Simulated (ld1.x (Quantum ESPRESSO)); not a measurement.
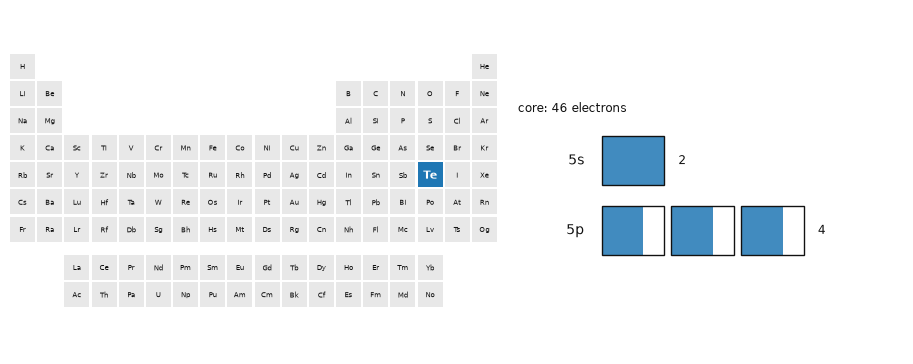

*Left, the place of tellurium in the periodic table; right, the valence shells of the reference configuration: a box for each of the 2l + 1 orbitals, shaded by the share of the shell that is filled, with the electron count at the right.*

Te: pseudopotential generation (part 1 of 2)

System: tellurium (Te, Z = 52), core [Kr] 4d10, reference valence 5s2 5p4, valence charge 6.
Method: TM potential, LDA (PZ), fully relativistic, made with ld1.x (Quantum ESPRESSO) 7.5.

**Input file**
```
 &input
   title='Te', zed=52., rel=2, dft='PZ', iswitch=3,
   config='[Kr] 4d10 5s2 5p4 5d-2', rel_dist='average',
   nld=5, rlderiv=2.55, eminld=-3.0, emaxld=5.0, deld=0.02
 /
 &inputp
   pseudotype=2, tm=.true., lloc=1,
   nlcc=.false.,
   file_pseudopw='Te.UPF', file_wfcaegen='ae.wfc', file_wfcncgen='nc.wfc', file_beta='beta', file_chi='chi'
 /
3
5S  1  0   2.00   0.00  1.90  1.90  0.0
5D  3  2  -2.00   0.15  2.20  2.20  0.0
5P  2  1   4.00   0.00  2.35  2.35  0.0
 &test
   configts(1)='5s2 5p4'
 /
```

**Input of the test run**
```
 &input
   title='Te', zed=52., rel=2, dft='PZ', iswitch=2,
   config='[Kr] 4d10 5s2 5p4 5d-2', rel_dist='average'
 /
 &test
   file_pseudo='Te.UPF', nconf=8,
   configts(1)='5s2 5p4',
   configts(2)='5s2 5p3',
   configts(3)='5s2 5p2',
   configts(4)='5s2 5p1',
   configts(5)='5s2 5p4.3',
   configts(6)='5s0 5p6',
   configts(7)='5s2 5p3.5',
   configts(8)='5s1 5p4'
 /
```

Command:
```bash
ld1.x < Te.in > Te.out
```

**Output**
```
     Program LD1 v.7.5
     --------------------------- All-electron run ----------------------------

     Te
     dirac relativistic calculation

     atomic number is 52.00
     dft =PZ   lsd =0 sic =0 latt =0  beta=0.20 tr2=1.0E-14
     Exchange-correlation= PZ
                           (   1   1   0   0   0   0   0)
     mesh =1245 r(mesh) =  99.36066 a.u. xmin = -7.00 dx = 0.01250
     1 Ry =  13.60569312 eV, c = 137.03599908

     n l j   nl                  e(Ry)          e(Ha)          e(eV)
     Spin orbit split results
     1 0 0.5 1S 1( 2.00)     -2320.4299     -1160.2150    -31571.0572
     2 0 0.5 2S 1( 2.00)      -355.7947      -177.8973     -4840.8330
     2 1 0.5 2P 1( 2.00)      -333.5237      -166.7618     -4537.8208
     2 1 1.5 2P 1( 4.00)      -313.3770      -156.6885     -4263.7113
     3 0 0.5 3S 1( 2.00)       -70.7693       -35.3847      -962.8660
     3 1 0.5 3P 1( 2.00)       -61.5976       -30.7988      -838.0779
     3 1 1.5 3P 1( 4.00)       -57.8439       -28.9220      -787.0066
     4 0 0.5 4S 1( 2.00)       -12.0420        -6.0210      -163.8395
     4 1 0.5 4P 1( 2.00)        -8.8858        -4.4429      -120.8969
     4 1 1.5 4P 1( 4.00)        -8.1653        -4.0827      -111.0947
     3 2 1.5 3D 1( 4.00)       -41.6036       -20.8018      -566.0461
     3 2 2.5 3D 1( 6.00)       -40.8178       -20.4089      -555.3544
     4 2 1.5 4D 1( 4.00)        -3.1262        -1.5631       -42.5340
     4 2 2.5 4D 1( 6.00)        -3.0177        -1.5088       -41.0576
     5 0 0.5 5S 1( 2.00)        -1.1278        -0.5639       -15.3438
     5 1 0.5 5P 1( 1.33)        -0.4912        -0.2456        -6.6838
     5 1 1.5 5P 1( 2.67)        -0.4310        -0.2155        -5.8634
     Averaged results
     1 0     1S 1( 2.00)     -2320.4299     -1160.2150    -31571.0572
     2 0     2S 1( 2.00)      -355.7947      -177.8973     -4840.8330
     2 1     2P 1( 6.00)      -320.0926      -160.0463     -4355.0811
     3 0     3S 1( 2.00)       -70.7693       -35.3847      -962.8660
     3 1     3P 1( 6.00)       -59.0951       -29.5476      -804.0304
     4 0     4S 1( 2.00)       -12.0420        -6.0210      -163.8395
     4 1     4P 1( 6.00)        -8.4055        -4.2027      -114.3621
     3 2     3D 1(10.00)       -41.1321       -20.5661      -559.6311
     4 2     4D 1(10.00)        -3.0611        -1.5305       -41.6481
     5 0     5S 1( 2.00)        -1.1278        -0.5639       -15.3438
     5 1     5P 1( 4.00)        -0.4511        -0.2255        -6.1369

     final scf error:  9.1E-15 reached in  37 iterations

     Etot =  -13582.332634 Ry,   -6791.166317 Ha, -184797.049716 eV

     Ekin =   14360.954387 Ry,    7180.477194 Ha,  195390.738344 eV
     Encl =  -33006.475264 Ry,  -16503.237632 Ha, -449075.973517 eV
     Eh   =    5403.888615 Ry,    2701.944308 Ha,   73523.650171 eV
     Exc  =    -340.700372 Ry,    -170.350186 Ha,   -4635.464714 eV

     normalization and overlap integrals

     s(1S/1S) =  1.000000  <r> =   0.0278  <r2> =    0.0010  r(max) =   0.0181
     s(2S/2S) =  1.000000  <r> =   0.1195  <r2> =    0.0169  r(max) =   0.1014
     s(2P/2P) =  1.000000  <r> =   0.1009  <r2> =    0.0125  r(max) =   0.0780
     s(2P/2P) =  1.000000  <r> =   0.1064  <r2> =    0.0138  r(max) =   0.0830
     s(3S/3S) =  1.000000  <r> =   0.3223  <r2> =    0.1189  r(max) =   0.2934
     s(3P/3P) =  1.000000  <r> =   0.3126  <r2> =    0.1136  r(max) =   0.2791
     s(3P/3P) =  1.000000  <r> =   0.3240  <r2> =    0.1218  r(max) =   0.2897
     s(4S/4S) =  1.000000  <r> =   0.7647  <r2> =    0.6616  r(max) =   0.7038
     s(4P/4P) =  1.000000  <r> =   0.8015  <r2> =    0.7335  r(max) =   0.7216
     s(4P/4P) =  1.000000  <r> =   0.8307  <r2> =    0.7878  r(max) =   0.7492
     s(3D/3D) =  1.000000  <r> =   0.2949  <r2> =    0.1031  r(max) =   0.2372
     s(3D/3D) =  1.000000  <r> =   0.2985  <r2> =    0.1055  r(max) =   0.2402
     s(4D/4D) =  1.000000  <r> =   0.9661  <r2> =    1.0984  r(max) =   0.8076
     s(4D/4D) =  1.000000  <r> =   0.9786  <r2> =    1.1274  r(max) =   0.8177
     s(5S/5S) =  1.000000  <r> =   2.0772  <r2> =    4.9068  r(max) =   1.7749
     s(5P/5P) =  1.000000  <r> =   2.5730  <r2> =    7.6785  r(max) =   2.0881
     s(5P/5P) =  1.000000  <r> =   2.7073  <r2> =    8.5132  r(max) =   2.1952

     ------------------------ End of All-electron run ------------------------

     --------------------- Generating NC pseudopotential ---------------------

      Generating local pot.: lloc=1, j= 0.50, matching radius rcloc =   2.3500

      Generating local pot.: lloc=1, j= 1.50, matching radius rcloc =   2.3500

     Fully relativistic calculation: |psi|^2

     Wfc 5S LC norm =  0.99989779 SC norm =  0.00009955 missing  0.00000266

      Wfc   5S  rcut= 1.913  Using Troullier-Martins method

      Wfc   5D  rcut= 2.223  Using Troullier-Martins method

      Wfc   5D  rcut= 2.223  Using Troullier-Martins method

     ------------------- End of pseudopotential generation -------------------

     --------------------------- All-electron run ----------------------------

     Te
     dirac relativistic calculation

     atomic number is 52.00
     dft =PZ   lsd =0 sic =0 latt =0  beta=0.20 tr2=1.0E-14
     Exchange-correlation= PZ
                           (   1   1   0   0   0   0   0)
     mesh =1245 r(mesh) =  99.36066 a.u. xmin = -7.00 dx = 0.01250
     1 Ry =  13.60569312 eV, c = 137.03599908

     n l j   nl                  e(Ry)          e(Ha)          e(eV)
     Spin orbit split results
     1 0 0.5 1S 1( 2.00)     -2320.4299     -1160.2150    -31571.0572
     2 0 0.5 2S 1( 2.00)      -355.7947      -177.8973     -4840.8330
     2 1 0.5 2P 1( 2.00)      -333.5237      -166.7618     -4537.8208
     2 1 1.5 2P 1( 4.00)      -313.3770      -156.6885     -4263.7113
     3 0 0.5 3S 1( 2.00)       -70.7693       -35.3847      -962.8660
     3 1 0.5 3P 1( 2.00)       -61.5976       -30.7988      -838.0779
     3 1 1.5 3P 1( 4.00)       -57.8439       -28.9220      -787.0066
     4 0 0.5 4S 1( 2.00)       -12.0420        -6.0210      -163.8395
     4 1 0.5 4P 1( 2.00)        -8.8858        -4.4429      -120.8969
     4 1 1.5 4P 1( 4.00)        -8.1653        -4.0827      -111.0947
     3 2 1.5 3D 1( 4.00)       -41.6036       -20.8018      -566.0461
     3 2 2.5 3D 1( 6.00)       -40.8178       -20.4089      -555.3544
     4 2 1.5 4D 1( 4.00)        -3.1262        -1.5631       -42.5340
     4 2 2.5 4D 1( 6.00)        -3.0177        -1.5088       -41.0576
     5 0 0.5 5S 1( 2.00)        -1.1278        -0.5639       -15.3438
     5 1 0.5 5P 1( 1.33)        -0.4912        -0.2456        -6.6838
     5 1 1.5 5P 1( 2.67)        -0.4310        -0.2155        -5.8634
     Averaged results
     1 0     1S 1( 2.00)     -2320.4299     -1160.2150    -31571.0572
     2 0     2S 1( 2.00)      -355.7947      -177.8973     -4840.8330
     2 1     2P 1( 6.00)      -320.0926      -160.0463     -4355.0811
     3 0     3S 1( 2.00)       -70.7693       -35.3847      -962.8660
     3 1     3P 1( 6.00)       -59.0951       -29.5476      -804.0304
     4 0     4S 1( 2.00)       -12.0420        -6.0210      -163.8395
     4 1     4P 1( 6.00)        -8.4055        -4.2027      -114.3621
     3 2     3D 1(10.00)       -41.1321       -20.5661      -559.6311
     4 2     4D 1(10.00)        -3.0611        -1.5305       -41.6481
     5 0     5S 1( 2.00)        -1.1278        -0.5639       -15.3438
     5 1     5P 1( 4.00)        -0.4511        -0.2255        -6.1369

     final scf error:  9.1E-15 reached in  37 iterations

     Etot =  -13582.332634 Ry,   -6791.166317 Ha, -184797.049716 eV

     Ekin =   14360.954387 Ry,    7180.477194 Ha,  195390.738344 eV
     Encl =  -33006.475264 Ry,  -16503.237632 Ha, -449075.973517 eV
     Eh   =    5403.888615 Ry,    2701.944308 Ha,   73523.650171 eV
     Exc  =    -340.700372 Ry,    -170.350186 Ha,   -4635.464714 eV

     normalization and overlap integrals

     s(1S/1S) =  1.000000  <r> =   0.0278  <r2> =    0.0010  r(max) =   0.0181
     s(2S/2S) =  1.000000  <r> =   0.1195  <r2> =    0.0169  r(max) =   0.1014
     s(2P/2P) =  1.000000  <r> =   0.1009  <r2> =    0.0125  r(max) =   0.0780
     s(2P/2P) =  1.000000  <r> =   0.1064  <r2> =    0.0138  r(max) =   0.0830
     s(3S/3S) =  1.000000  <r> =   0.3223  <r2> =    0.1189  r(max) =   0.2934
     s(3P/3P) =  1.000000  <r> =   0.3126  <r2> =    0.1136  r(max) =   0.2791
     s(3P/3P) =  1.000000  <r> =   0.3240  <r2> =    0.1218  r(max) =   0.2897
     s(4S/4S) =  1.000000  <r> =   0.7647  <r2> =    0.6616  r(max) =   0.7038
     s(4P/4P) =  1.000000  <r> =   0.8015  <r2> =    0.7335  r(max) =   0.7216
     s(4P/4P) =  1.000000  <r> =   0.8307  <r2> =    0.7878  r(max) =   0.7492
     s(3D/3D) =  1.000000  <r> =   0.2949  <r2> =    0.1031  r(max) =   0.2372
     s(3D/3D) =  1.000000  <r> =   0.2985  <r2> =    0.1055  r(max) =   0.2402
     s(4D/4D) =  1.000000  <r> =   0.9661  <r2> =    1.0984  r(max) =   0.8076
     s(4D/4D) =  1.000000  <r> =   0.9786  <r2> =    1.1274  r(max) =   0.8177
     s(5S/5S) =  1.000000  <r> =   2.0772  <r2> =    4.9068  r(max) =   1.7749
     s(5P/5P) =  1.000000  <r> =   2.5730  <r2> =    7.6785  r(max) =   2.0881
     s(5P/5P) =  1.000000  <r> =   2.7073  <r2> =    8.5132  r(max) =   2.1952

     ------------------------ End of All-electron run ------------------------

     Computing logarithmic derivative in   2.53457
     Computing logarithmic derivative in   2.53457
     Computing the partial wave expansion
     R is outside the sphere for l=    0 j= 0.50
       no projector for channel:   1
       no projector for channel:   1
     R is outside the sphere for l=    2 j= 1.50
     R is outside the sphere for l=    2 j= 2.50

     ---------------------- Testing the pseudopotential ----------------------

     Te
     dirac relativistic calculation

     atomic number is 52.00   valence charge is  6.00
     dft =PZ   lsd =0 sic =0 latt =0  beta=0.20 tr2=1.0E-14
     mesh =1245 r(mesh) =  99.36066 xmin = -7.00 dx = 0.01250

     n l  j  nl             e AE (Ry)       e PS (Ry)    De AE-PS (Ry)
     1 0 0.5 5S   1( 2.00)       -1.12775       -1.12776        0.00001
     2 1 0.5 5P   1( 1.33)       -0.49125       -0.44984       -0.04141  !
     2 1 1.5 5P   1( 2.67)       -0.43095       -0.44984        0.01888  !

     eps = 7.1E-15  iter =  8

     Etot =  -13582.332634 Ry,   -6791.166317 Ha, -184797.049716 eV
     Etotps =   -16.225075 Ry,      -8.112537 Ha,    -220.753387 eV

     Ekin =       4.624452 Ry,       2.312226 Ha,      62.918876 eV
     Encl =     -30.402247 Ry,     -15.201124 Ha,    -413.643648 eV
     Ehrt =      13.174155 Ry,       6.587078 Ha,     179.243514 eV
     Ecxc =      -3.305453 Ry,      -1.652727 Ha,     -44.972984 eV
     Epseu=      -0.315981 Ry,      -0.157991 Ha,      -4.299145 eV

     ---------------------- End of pseudopotential test ----------------------
```

**Output of the test run (extracts)**
```
     ---------------------- Testing the pseudopotential ----------------------

     Te
     dirac relativistic calculation

     atomic number is 52.00   valence charge is  6.00
     dft =PZ   lsd =0 sic =0 latt =0  beta=0.20 tr2=1.0E-14
     mesh =1245 r(mesh) =  99.36066 xmin = -7.00 dx = 0.01250

     n l  j  nl             e AE (Ry)       e PS (Ry)    De AE-PS (Ry)
     1 0 0.5 5S   1( 2.00)       -1.12775       -1.12776        0.00001
     2 1 0.5 5P   1( 1.33)       -0.49125       -0.44984       -0.04141  !
     2 1 1.5 5P   1( 2.67)       -0.43095       -0.44984        0.01888  !

     eps = 6.7E-15  iter =  7

     Etot =  -13582.332634 Ry,   -6791.166317 Ha, -184797.049716 eV
     Etotps =   -16.225075 Ry,      -8.112537 Ha,    -220.753388 eV

     Ekin =       4.624452 Ry,       2.312226 Ha,      62.918875 eV
     Encl =     -30.402247 Ry,     -15.201124 Ha,    -413.643648 eV
     Ehrt =      13.174155 Ry,       6.587078 Ha,     179.243514 eV
     Ecxc =      -3.305453 Ry,      -1.652727 Ha,     -44.972984 eV
     Epseu=      -0.315981 Ry,      -0.157991 Ha,      -4.299145 eV

     ---------------------- End of pseudopotential test ----------------------

     ---------------------- Testing the pseudopotential ----------------------

     Te
     dirac relativistic calculation

     atomic number is 52.00   valence charge is  6.00
     dft =PZ   lsd =0 sic =0 latt =0  beta=0.20 tr2=1.0E-14
     mesh =1245 r(mesh) =  99.36066 xmin = -7.00 dx = 0.01250

     n l  j  nl             e AE (Ry)       e PS (Ry)    De AE-PS (Ry)
     1 0 0.5 5S   1( 2.00)       -1.74324       -1.74186       -0.00138
     2 1 0.5 5P   1( 1.00)       -1.06978       -1.02061       -0.04917  !
     2 1 1.5 5P   1( 2.00)       -0.99935       -1.02061        0.02126  !

     eps = 3.4E-15  iter = 11

     Etot =  -13581.602223 Ry,   -6790.801112 Ha, -184787.111967 eV
     Etotps =   -15.496267 Ry,      -7.748134 Ha,    -210.837460 eV
     dEtot_ae =       0.730411 Ry
     dEtot_ps =       0.728807 Ry,   Delta E=       0.001604 Ry

     Ekin =       4.228518 Ry,       2.114259 Ha,      57.531922 eV
     Encl =     -26.410948 Ry,     -13.205474 Ha,    -359.339260 eV
     Ehrt =       9.797363 Ry,       4.898681 Ha,     133.299912 eV
     Ecxc =      -2.787496 Ry,      -1.393748 Ha,     -37.925821 eV
     Epseu=      -0.323704 Ry,      -0.161852 Ha,      -4.404212 eV

     ---------------------- End of pseudopotential test ----------------------

     ---------------------- Testing the pseudopotential ----------------------

     Te
     dirac relativistic calculation

     atomic number is 52.00   valence charge is  6.00
     dft =PZ   lsd =0 sic =0 latt =0  beta=0.20 tr2=1.0E-14
     mesh =1245 r(mesh) =  99.36066 xmin = -7.00 dx = 0.01250

     n l  j  nl             e AE (Ry)       e PS (Ry)    De AE-PS (Ry)
     1 0 0.5 5S   1( 2.00)       -2.42948       -2.42480       -0.00468
     2 1 0.5 5P   1( 0.67)       -1.71619       -1.65727       -0.05893  !
     2 1 1.5 5P   1( 1.33)       -1.63505       -1.65727        0.02222  !

     eps = 1.4E-15  iter =  9

     Etot =  -13580.264623 Ry,   -6790.132311 Ha, -184768.912988 eV
     Etotps =   -14.162017 Ry,      -7.081009 Ha,    -192.684059 eV
     dEtot_ae =       2.068011 Ry
     dEtot_ps =       2.063058 Ry,   Delta E=       0.004954 Ry

     Ekin =       3.600717 Ry,       1.800358 Ha,      48.990248 eV
     Encl =     -21.889915 Ry,     -10.944957 Ha,    -297.827461 eV
     Ehrt =       6.669914 Ry,       3.334957 Ha,      90.748797 eV
     Ecxc =      -2.213383 Ry,      -1.106691 Ha,     -30.114606 eV
     Epseu=      -0.329350 Ry,      -0.164675 Ha,      -4.481037 eV

     ---------------------- End of pseudopotential test ----------------------

     ---------------------- Testing the pseudopotential ----------------------

     Te
     dirac relativistic calculation

     atomic number is 52.00   valence charge is  6.00
     dft =PZ   lsd =0 sic =0 latt =0  beta=0.20 tr2=1.0E-14
     mesh =1245 r(mesh) =  99.36066 xmin = -7.00 dx = 0.01250

     n l  j  nl             e AE (Ry)       e PS (Ry)    De AE-PS (Ry)
     1 0 0.5 5S   1( 2.00)       -3.16950       -3.15823       -0.01127  !
     2 1 0.5 5P   1( 0.33)       -2.41466       -2.34264       -0.07202  !
     2 1 1.5 5P   1( 0.67)       -2.32215       -2.34264        0.02049  !

     eps = 2.4E-15  iter =  7

     Etot =  -13578.260861 Ry,   -6789.130431 Ha, -184741.650423 eV
     Etotps =   -12.165504 Ry,      -6.082752 Ha,    -165.520107 eV
     dEtot_ae =       4.071773 Ry
     dEtot_ps =       4.059571 Ry,   Delta E=       0.012202 Ry

     Ekin =       2.748536 Ry,       1.374268 Ha,      37.395740 eV
     Encl =     -16.963695 Ry,      -8.481847 Ha,    -230.802822 eV
     Ehrt =       3.996926 Ry,       1.998463 Ha,      54.380944 eV
     Ecxc =      -1.616820 Ry,      -0.808410 Ha,     -21.997953 eV
     Epseu=      -0.330451 Ry,      -0.165226 Ha,      -4.496016 eV

     ---------------------- End of pseudopotential test ----------------------

     ---------------------- Testing the pseudopotential ----------------------

     Te
     dirac relativistic calculation

     atomic number is 52.00   valence charge is  6.00
     dft =PZ   lsd =0 sic =0 latt =0  beta=0.20 tr2=1.0E-14
     mesh =1245 r(mesh) =  99.36066 xmin = -7.00 dx = 0.01250

     n l  j  nl             e AE (Ry)       e PS (Ry)    De AE-PS (Ry)
     1 0 0.5 5S   1( 2.00)       -0.96122       -0.96133        0.00011
     2 1 0.5 5P   1( 1.43)       -0.33478       -0.29535       -0.03943  !
     2 1 1.5 5P   1( 2.87)       -0.27740       -0.29535        0.01795  !

     eps = 2.5E-16  iter =  9

     Etot =  -13582.444540 Ry,   -6791.222270 Ha, -184798.572276 eV
     Etotps =   -16.336626 Ry,      -8.168313 Ha,    -222.271117 eV
     dEtot_ae =      -0.111906 Ry
     dEtot_ps =      -0.111551 Ry,   Delta E=      -0.000355 Ry

     Ekin =       4.696559 Ry,       2.348280 Ha,      63.899946 eV
     Encl =     -31.466061 Ry,     -15.733030 Ha,    -428.117566 eV
     Ehrt =      14.189607 Ry,       7.094804 Ha,     193.059439 eV
     Ecxc =      -3.443026 Ry,      -1.721513 Ha,     -46.844757 eV
     Epseu=      -0.313705 Ry,      -0.156853 Ha,      -4.268178 eV

     ---------------------- End of pseudopotential test ----------------------

     ---------------------- Testing the pseudopotential ----------------------

     Te
     dirac relativistic calculation

     atomic number is 52.00   valence charge is  6.00
     dft =PZ   lsd =0 sic =0 latt =0  beta=0.20 tr2=1.0E-14
     mesh =1245 r(mesh) =  99.36066 xmin = -7.00 dx = 0.01250

     n l  j  nl             e AE (Ry)       e PS (Ry)    De AE-PS (Ry)
     1 0 0.5 5S   1( 0.00)       -1.23560       -1.23238       -0.00322
     2 1 0.5 5P   1( 2.00)       -0.57269       -0.52642       -0.04626  !
     2 1 1.5 5P   1( 4.00)       -0.50615       -0.52642        0.02028  !

     eps = 2.2E-16  iter =  7

     Etot =  -13580.947994 Ry,   -6790.473997 Ha, -184778.210729 eV
     Etotps =   -14.840337 Ry,      -7.420169 Ha,    -201.913077 eV
     dEtot_ae =       1.384640 Ry
     dEtot_ps =       1.384737 Ry,   Delta E=      -0.000097 Ry

     Ekin =       5.276865 Ry,       2.638433 Ha,      71.795410 eV
     Encl =     -29.574866 Ry,     -14.787433 Ha,    -402.386548 eV
     Ehrt =      12.650529 Ry,       6.325265 Ha,     172.119216 eV
     Ecxc =      -3.192866 Ry,      -1.596433 Ha,     -43.441155 eV

     ---------------------- End of pseudopotential test ----------------------
```

(Continued in part 2.) Outcome of the run: generated; no spin-orbit splitting in 5p; the pseudo-atom misses its reference levels by up to 0.56 eV (5p).

The calculation behind this took 1.4 s on one thread (processor not recorded).
